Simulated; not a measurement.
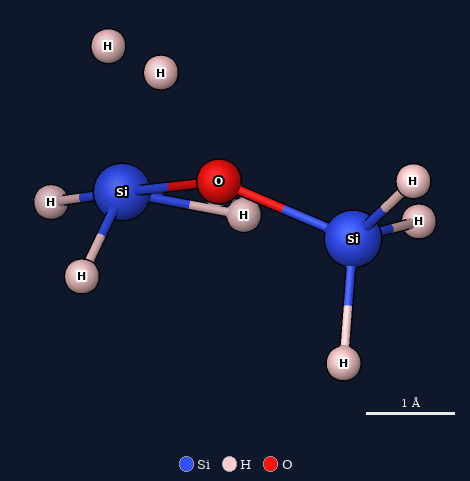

Fig. 1: The structure as given in the input (ball-and-stick view, seen at a tilt). Bond lengths as drawn: H–Si 1.46 Å and O–Si 1.68 to 1.98 Å.

Run report: Si2H8O, geometry relaxation (part 1 of 2)

Si2H8O, computed with RKS PBE/6-31G*.

The input holds or restrains some coordinates. It belongs to a series of runs on one base structure; here: pulled along the bonds that form and break, towards end B.

Input file:
```yaml
crystal:
  periodic: [false, false, false]
  atoms:
    - { symbol: Si, position_ang: [0.0, 0.0, 0.0] }
    - { symbol: H, position_ang: [0.0, 0.0, 1.81] }
    - { symbol: H, position_ang: [1.3768, 0.0, -0.4862] }
    - { symbol: H, position_ang: [-0.6877, 1.1914, -0.4862] }
    - { symbol: H, position_ang: [-0.6877, -1.1914, -0.4862] }
    - { symbol: O, position_ang: [-1.879, 0.0, 0.6243] }
    - { symbol: Si, position_ang: [-3.1189, -0.9102, -0.0514] }
    - { symbol: H, position_ang: [-2.618, -2.2382, -0.3935] }
    - { symbol: H, position_ang: [-4.211, -1.0354, 0.9095] }
    - { symbol: H, position_ang: [-3.6069, -0.249, -1.2582] }
    - { symbol: H, position_ang: [-0.9605, 0.0, 1.7351] }
basis:
  gaussian: { orbitals: "6-31G*" }
hamiltonian:
  xc: pbe
relax:
  f_tol: 0.15
  max_steps: 25
  restrain:
    - { distance: [0, 5], at: 1.68, k: 30.0 }
    - { distance: [10, 1], at: 0.66, k: 30.0 }
    - { distance: [0, 1], at: 2.66, k: 30.0 }
    - { distance: [10, 5], at: 2.21, k: 30.0 }
output:
  orbitals: {}
```

Launched with:
```bash
dft run input.yaml --threads 1 --pin off --max-ram 2048MiB --backend cpu --events-out ev --progress --plain --runs-dir out
```

What the program printed:
```
The last accepted step is kept in [file] (removed where the run ends without a failure and the disk answers)
Engine: dft, aarch64-unknown-linux-gnu
Functional definition: PBE
  parameter kappa = 0.804
  parameter beta = 0.06672455060314922
  exchange = pbe_x(kappa = kappa, mu = beta*pi^2/3)
  correlation = pbe_c(beta = beta)
915 factors; their error is unknown
mean field evaluation 1: about -17910.4751 eV, gradient 5.9e1 eV
mean field evaluation 2: about -17808.9801 eV, gradient 1.8e2 eV
mean field evaluation 4: about -17917.0475 eV, gradient 8.6e0 eV
mean field evaluation 8: about -17917.3380 eV, gradient 2.9e-1 eV
mean field evaluation 16: about -17917.2618 eV, gradient 5.6e-5 eV
mean field -17917.26184012 eV, -658.4472278682 hartree, gradient 5.6e-5 eV, S^2 0.000000; 0 other end points of the search recorded, 0 dependent functions left out
the calculation of the forces begins
reference -17917.26188039 eV, -658.4472293480 hartree; 22, 22 occupied and 47, 47 virtual orbitals, 915 factors
relax step   1: F+E_penalty+E_count = -17917.26184012 eV  Δ(F+E_penalty+E_count) = +0.000e0 eV  max|allowed force component| = 2.530e0 eV/Å  E_restraint = 22.43050891 eV  max|allowed force component, restraints' pulls added| = 2.424e1 eV/Å  Δτ_max = 0.0000 Å  (25 SCF iters, accepted)
  distance Si 0 - O 5 = 1.9800 Å
  distance H 10 - H 1 = 0.9634 Å
  distance Si 0 - H 1 = 1.8100 Å
  distance H 10 - O 5 = 1.4414 Å
these checks for a lower state are left out or cut short: starts, cluster_reference, orbital_swaps, neighbouring_geometries, increment
915 factors; their error is unknown
mean field -17917.31951977 eV, -658.4493475563 hartree, gradient 8.0e-6 eV, S^2 0.000000; 0 other end points of the search recorded, 0 dependent functions left out
[... from here on the field's lines of each further geometry are left out, up to the last ...]
relax step   2: F+E_penalty+E_count = -17917.31951977 eV  Δ(F+E_penalty+E_count) = -5.768e-2 eV  max|allowed force component| = 2.294e0 eV/Å  E_restraint = 8.83547585 eV  max|allowed force component, restraints' pulls added| = 1.456e1 eV/Å  Δτ_max = 0.1949 Å  (31 SCF iters, accepted)
relax step   3: F+E_penalty+E_count = -17917.70657577 eV  Δ(F+E_penalty+E_count) = -3.871e-1 eV  max|allowed force component| = 2.939e0 eV/Å  E_restraint = 1.72234376 eV  max|allowed force component, restraints' pulls added| = 7.312e0 eV/Å  Δτ_max = 0.1947 Å  (30 SCF iters, accepted)
relax step   4: F+E_penalty+E_count = -17918.90508661 eV  Δ(F+E_penalty+E_count) = -1.199e0 eV  max|allowed force component| = 2.479e0 eV/Å  E_restraint = 0.04815672 eV  max|allowed force component, restraints' pulls added| = 1.520e0 eV/Å  Δτ_max = 0.1946 Å  (28 SCF iters, accepted)
relax step   5: F+E_penalty+E_count = -17919.76527908 eV  Δ(F+E_penalty+E_count) = -8.602e-1 eV  max|allowed force component| = 1.791e0 eV/Å  E_restraint = 0.05244063 eV  max|allowed force component, restraints' pulls added| = 1.042e0 eV/Å  Δτ_max = 0.1948 Å  (25 SCF iters, accepted)
relax step   6: F+E_penalty+E_count = -17920.31703067 eV  Δ(F+E_penalty+E_count) = -5.518e-1 eV  max|allowed force component| = 1.315e0 eV/Å  E_restraint = 0.06117020 eV  max|allowed force component, restraints' pulls added| = 7.941e-1 eV/Å  Δτ_max = 0.1951 Å  (26 SCF iters, accepted)
relax step   7: F+E_penalty+E_count = -17920.70072941 eV  Δ(F+E_penalty+E_count) = -3.837e-1 eV  max|allowed force component| = 1.147e0 eV/Å  E_restraint = 0.06387231 eV  max|allowed force component, restraints' pulls added| = 9.142e-1 eV/Å  Δτ_max = 0.1950 Å  (25 SCF iters, accepted)
relax step   8: F+E_penalty+E_count = -17920.88677276 eV  Δ(F+E_penalty+E_count) = -1.860e-1 eV  max|allowed force component| = 1.215e0 eV/Å  E_restraint = 0.05937681 eV  max|allowed force component, restraints' pulls added| = 6.423e-1 eV/Å  Δτ_max = 0.1949 Å  (25 SCF iters, accepted)
relax step   9: F+E_penalty+E_count = -17920.93362765 eV  Δ(F+E_penalty+E_count) = -4.685e-2 eV  max|allowed force component| = 1.446e0 eV/Å  E_restraint = 0.05054355 eV  max|allowed force component, restraints' pulls added| = 1.888e-1 eV/Å  Δτ_max = 0.1999 Å  (25 SCF iters, accepted)
relax step  10: F+E_penalty+E_count = -17920.97240279 eV  Δ(F+E_penalty+E_count) = -3.878e-2 eV  max|allowed force component| = 1.539e0 eV/Å  E_restraint = 0.04610001 eV  max|allowed force component, restraints' pulls added| = 1.875e-1 eV/Å  Δτ_max = 0.2000 Å  (24 SCF iters, accepted)
relax step  11: F+E_penalty+E_count = -17921.02789067 eV  Δ(F+E_penalty+E_count) = -5.549e-2 eV  max|allowed force component| = 7.295e-1 eV/Å  E_restraint = 0.09499391 eV  max|allowed force component, restraints' pulls added| = 1.428e0 eV/Å  Δτ_max = 0.1931 Å  (25 SCF iters, accepted)
relax step  12: F+E_penalty+E_count = -17921.03936120 eV  Δ(F+E_penalty+E_count) = -1.147e-2 eV  max|allowed force component| = 1.415e0 eV/Å  E_restraint = 0.04986053 eV  max|allowed force component, restraints' pulls added| = 1.991e-1 eV/Å  Δτ_max = 0.2000 Å  (24 SCF iters, accepted)
relax step  13: F+E_penalty+E_count = -17921.06872666 eV  Δ(F+E_penalty+E_count) = -2.937e-2 eV  max|allowed force component| = 9.947e-1 eV/Å  E_restraint = 0.08876108 eV  max|allowed force component, restraints' pulls added| = 8.047e-1 eV/Å  Δτ_max = 0.1993 Å  (24 SCF iters, rejected (line search))
relax step  14: F+E_penalty+E_count = -17921.04788526 eV  Δ(F+E_penalty+E_count) = -8.524e-3 eV  max|allowed force component| = 1.459e0 eV/Å  E_restraint = 0.04564478 eV  max|allowed force component, restraints' pulls added| = 8.884e-2 eV/Å  Δτ_max = 0.0997 Å  (21 SCF iters, accepted)
the calculation of the forces begins
reference -17921.05503457 eV, -658.5866251930 hartree; 22, 22 occupied and 47, 47 virtual orbitals, 915 factors
relax step  15: F+E_penalty+E_count = -17921.05499520 eV  Δ(F+E_penalty+E_count) = -7.110e-3 eV  max|allowed force component| = 1.397e0 eV/Å  E_restraint = 0.04695981 eV  max|allowed force component, restraints' pulls added| = 1.203e-1 eV/Å  Δτ_max = 0.0979 Å  (22 SCF iters, accepted)
  distance Si 0 - O 5 = 1.6781 Å
  distance H 10 - H 1 = 0.7140 Å
  distance Si 0 - H 1 = 2.6714 Å
  distance H 10 - O 5 = 2.2192 Å
915 factors; their error is unknown
mean field evaluation 128: about -17921.0550 eV, gradient 4.8e-5 eV
```

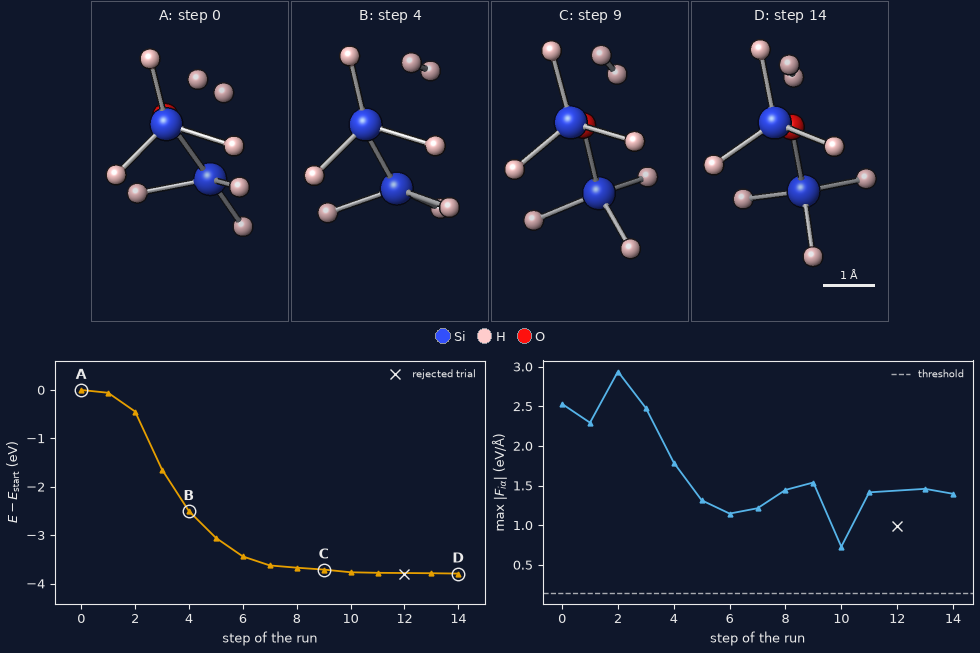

Fig. 2: Frames of the restrained relaxation (ball-and-stick view, seen at an oblique angle) above the curves, on which the letters mark them (the first geometry is step 0 here and step 1 in the log).

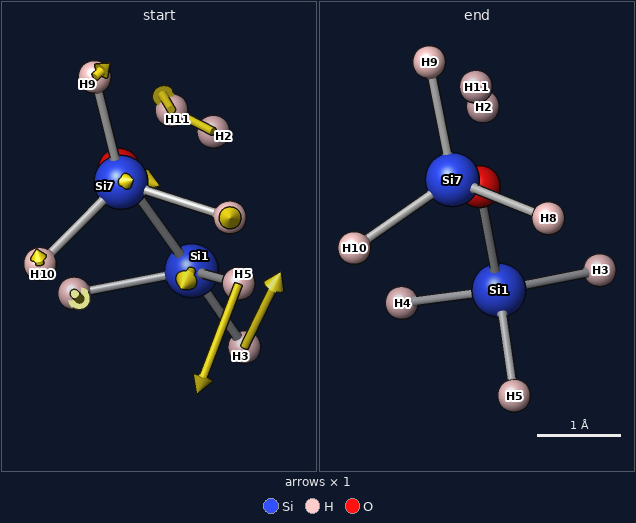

Fig. 3: Before (left) and after (right) the restrained relaxation, at one scale (ball-and-stick view, seen at an oblique angle). The yellow arrows give the displacements, at true length. H5 moves most after the best rigid fit: 1.47 Å. By element the largest moves are H 1.47 Å, O 0.59 Å, Si 0.48 Å. Among the contacts that change: Si1–O6 1.980 → 1.678 Å, H2–H11 0.963 → 0.714 Å, Si1–H5 1.459 → 1.508 Å, Si1–H3 1.460 → 1.499 Å. New bonds form: H2–H11 (0.96 → 0.71 Å). Among the angles that change: H3–Si1–O6 178.9° → 110.2°, H4–Si1–O6 70.0° → 110.7°, H5–Si1–O6 70.0° → 109.4°. After 14 geometry steps the energy has fallen by 3.793 eV. Largest force component: 2.5 eV/Å at the start, 1.4 eV/Å at the end. The line search rejected the trial step at point 12 (counted from 0) and went back. (Atoms are counted from 1 in the order of the input.)

```
mean field -17921.05499520 eV, -658.5866237464 hartree, gradient 6.5e-5 eV, S^2 0.000000; 1 other end points of the search recorded, 0 dependent functions left out
the calculation of the forces begins
reference -17921.05503457 eV, -658.5866251930 hartree; 22, 22 occupied and 47, 47 virtual orbitals, 915 factors
Total energy: -17921.05503457 eV, -658.5866251930 hartree
Atom 0 at    -0.286559    -0.129023    -0.376960 Å, force    -0.037425    -0.091688    -0.234338 eV/Å
Atom 1 at    -0.017281     0.769698     2.124260 Å, force     1.397085     0.696559     0.220936 eV/Å
Atom 2 at     0.897396    -0.738798     0.310554 Å, force    -0.042329     0.009848    -0.034042 eV/Å
Atom 3 at    -0.109425     1.360315    -0.452246 Å, force    -0.004004    -0.066254     0.001499 eV/Å
Atom 4 at    -0.356764    -0.674261    -1.781487 Å, force     0.003635     0.034108     0.059205 eV/Å
Atom 5 at    -1.697542    -0.519031     0.443376 Å, force    -0.024626    -0.073070    -0.197857 eV/Å
Atom 6 at    -3.189882    -1.111657    -0.025633 Å, force    -0.005115     0.002881     0.010142 eV/Å
Atom 7 at    -3.085421    -2.529151    -0.511157 Å, force    -0.000411     0.002012    -0.002843 eV/Å
Atom 8 at    -4.085136    -1.065662     1.172771 Å, force     0.000303    -0.004516    -0.000016 eV/Å
Atom 9 at    -3.790998    -0.278799    -1.122747 Å, force     0.000744    -0.003918     0.001050 eV/Å
Atom 10 at    -0.671288     0.483569     2.136468 Å, force    -1.287856    -0.505963     0.176264 eV/Å
Dipole moment:    -0.013982    -0.015552    -0.097226 e Å
```

Trajectory as extended XYZ (Å, eV, eV/Å), 15 frames, from step=1 to step=15:
```
11
Properties=species:S:1:pos:R:3:forces:R:3 step=1 energy=-17917.26184
Si    0.0000    0.0000    0.0000   -2.3983   0.0992  -0.1385
H     0.0000    0.0000    1.8100    0.5125   0.0627  -0.5491
H     1.3768    0.0000   -0.4862    1.2658  -0.0119   0.7458
H    -0.6877    1.1914   -0.4862    0.9855   1.1849  -0.7969
H    -0.6877   -1.1914   -0.4862    1.2488  -1.3126  -0.9463
O    -1.8790    0.0000    0.6243   -0.9445   0.1745   2.5304
Si   -3.1189   -0.9102   -0.0514    0.7727   0.6780   0.9475
H    -2.6180   -2.2382   -0.3935    0.1441  -0.8601  -0.2983
H    -4.2110   -1.0354    0.9095   -0.6345  -0.1038   0.4440
H    -3.6069   -0.2490   -1.2582   -0.2776   0.3196  -0.7000
H    -0.9605    0.0000    1.7351   -0.6745  -0.2303  -1.2386
11
Properties=species:S:1:pos:R:3:forces:R:3 step=2 energy=-17917.31952
Si   -0.0839    0.0012   -0.1478   -2.2939   0.0046   0.0760
H    -0.0316    0.0009    2.0023    0.5064   0.0415   0.1082
H     1.3818   -0.0002   -0.4765    0.4822  -0.0598   1.2120
H    -0.6860    1.2253   -0.5099    0.6179   2.0373  -1.2423
H    -0.6821   -1.2265   -0.5115    0.8292  -2.0680  -1.4346
O    -1.8928    0.0161    0.5156   -0.1114   0.1595   1.7329
Si   -3.1298   -0.9161   -0.0560    0.7293   0.7443   0.2414
H    -2.6173   -2.2485   -0.3973    0.0421  -0.8369  -0.2690
H    -4.2187   -1.0360    0.9160   -0.5377  -0.0963   0.4471
H    -3.6122   -0.2471   -1.2674   -0.5478   0.0604  -0.7172
H    -0.8203   -0.0020    1.8497    0.2838   0.0135  -0.1545
11
Properties=species:S:1:pos:R:3:forces:R:3 step=3 energy=-17917.70658
Si   -0.1961    0.0016   -0.2772   -0.8835   0.0586   0.4847
H    -0.0206    0.0011    2.1558    2.9385   0.0215   0.9357
H     1.3704   -0.0023   -0.4413   -0.6169  -0.0663   1.0855
H    -0.6814    1.2773   -0.5417    0.5183   2.5686  -1.4706
H    -0.6744   -1.2781   -0.5475    0.6249  -2.5358  -1.6342
O    -1.8955    0.0314    0.3962    0.9781   0.7479   1.6895
Si   -3.1286   -0.9120   -0.0658   -0.3060  -0.1664  -0.2080
H    -2.6184   -2.2624   -0.4017   -0.0568  -0.5876  -0.1752
H    -4.2239   -1.0365    0.9222   -0.2419  -0.0191   0.3150
H    -3.6270   -0.2503   -1.2824   -0.5976  -0.0400  -0.5871
H    -0.6973   -0.0026    2.0006   -2.3572   0.0185  -0.4354
```

Time and hardware: the PBE/6-31G* relaxation behind this (11 atoms in its input) took 37 s of wall time on one thread of Arm Neoverse V1, with a peak memory of 0.12 GiB. The host was shared, so the time is rough. The program was a development build.
